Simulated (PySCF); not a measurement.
Frequency calculation of CH6AlNO

System: CH6AlNO.
Method: RKS PBE0-D4/def2-TZVP, density fitting (PySCF 2.14.0).

The geometry comes from this level: PBE0-D4/def2-TZVP.

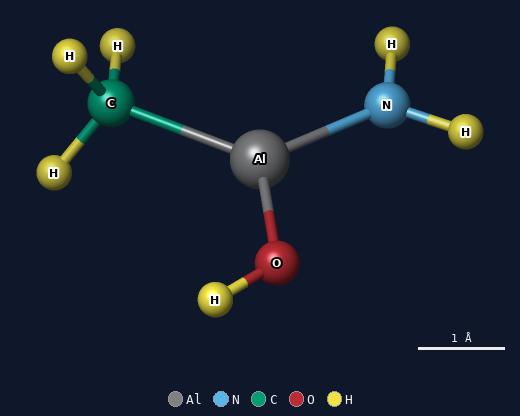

*The input geometry (ball-and-stick view, seen at a tilt). Sticks mark near contacts.*

Bond lengths as drawn: Al–C 1.95 Å, Al–N 1.76 Å, Al–O 1.70 Å, C–H 1.09 Å, H–N 1.01 Å and H–O 0.95 Å.

### Results in brief

- outcome: converged
- total energy: −11265.6429 eV
- hardware: 4 threads of Arm Neoverse V1, 23 GiB of memory available, shared host
- wall time: 5 min (CPU time 18 min)
- peak memory: 2.2 GiB

### The input
```python
import json, numpy as np
from pyscf import gto, scf, dft, mp, cc
EV, BOHR = 27.211386245988, 0.529177210903
mol = gto.M(atom="""
Al 0.407865 -0.071467 -0.431842
N 1.830011 0.382190 0.509305
C -0.867436 -1.400631 0.198949
O 0.251127 0.734396 -1.923077
H 2.071017 0.004495 1.410008
H 2.516088 1.058134 0.215946
H -0.670566 -1.695818 1.233034
H -0.829707 -2.307300 -0.413005
H -1.895088 -1.028634 0.150630
H -0.471371 0.582968 -2.527943
""", basis="def2-tzvp", charge=0, spin=0, max_memory=8670, verbose=0)
def mean_field(mol, dm=None):
    mf = dft.RKS(mol, xc="pbe0").density_fit()
    mf.conv_tol = 1e-9; mf.grids.level = 4
    mf.kernel(dm0=dm)
    if not mf.converged: mf = mf.newton().run(mf.mo_coeff, mf.mo_occ)
    assert mf.converged
    return mf
def d4(mol):
    from pyscf.dispersion.dftd4 import DFTD4Dispersion
    real = gto.M(atom=[(mol.atom_pure_symbol(i), mol.atom_coord(i)) for i in range(10)], unit='B', charge=mol.charge, spin=None, basis='def2-svp', verbose=0)
    r = DFTD4Dispersion(real, xc="pbe0", atm=True).get_dispersion(grad=True); return r["energy"], r["gradient"]
def energy_and_gradient(mol, dm=None):
    mf = mean_field(mol, dm); e, g = d4(mol)
    return mf, (mf.e_tot + e) * EV, (mf.nuc_grad_method().kernel()[:10] + g) * EV / BOHR
out = {}
from pyscf.hessian import thermo
mf = mean_field(mol); n = mol.natm; h = mf.Hessian().kernel(); x0 = mol.atom_coords()
for i in range(n):
    for a in range(3):
        g = []
        for s in (1, -1):
            x = x0.copy(); x[i, a] += s * 0.005; g.append(d4(mol.set_geom_(x, unit='B', inplace=False))[1])
        h[i, :, a, :] += (g[0] - g[1]) / 0.01
for i in range(n): h[i, i] -= h[i].sum(0)  # translational sum rule: the analytic Hessian lacks the grid's response
w = thermo.harmonic_analysis(mol, h, imaginary_freq=False)['freq_wavenumber']; r = w[w > 0] * 1.239842e-4; T = [298.15, 498.15, 698.15, 898.15]
print("Vibrations: " + " ".join(f"{a:.2f}" for a in w) + f" cm⁻¹, zero-point energy {r.sum() / 2:.6f} eV")
A = [r.sum() / 2 + 8.617333e-5 * t * np.log(1 - np.exp(-r / 8.617333e-5 / t)).sum() for t in T]
out.update(energy=(mf.e_tot + d4(mol)[0]) * EV, converged=True, hessian=(h.transpose(0, 2, 1, 3).reshape(3 * n, -1) * EV / BOHR**2).round(5).tolist(), temperatures=T, free_energy=A)
out['s2'] = mf.spin_square()[0]; out['nelec'] = mol.nelec
print(f"Total energy {out['energy']:.6f} eV, <S^2> {out['s2']:.4f}")
json.dump(out, open("out.json", "w"), default=float)
```

Launched with:
```bash
OMP_NUM_THREADS=4 python run.py
```

### What the program printed
```
Vibrations: 52.10 174.85 211.99 229.13 273.63 369.68 397.04 575.04 590.14 661.80 662.66 696.20 817.39 906.06 1223.18 1445.38 1446.36 1565.25 3039.62 3115.61 3126.08 3616.18 3708.31 3978.17 cm⁻¹, zero-point energy 2.038415 eV
Total energy -11265.642913 eV, <S^2> 0.0000
```

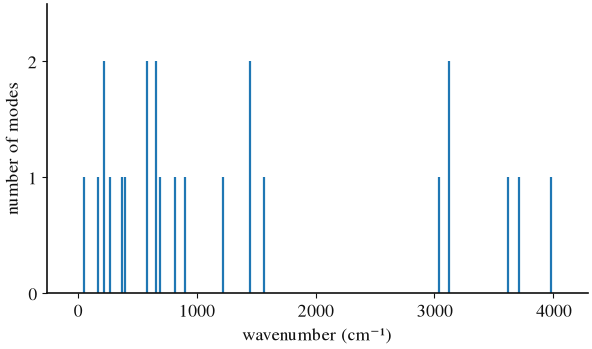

*Harmonic vibrational wavenumbers from the force constants; neighbouring modes closer than 18 cm⁻¹ are counted in one stick.*

24 modes from 52 to 3978 cm⁻¹, none imaginary.
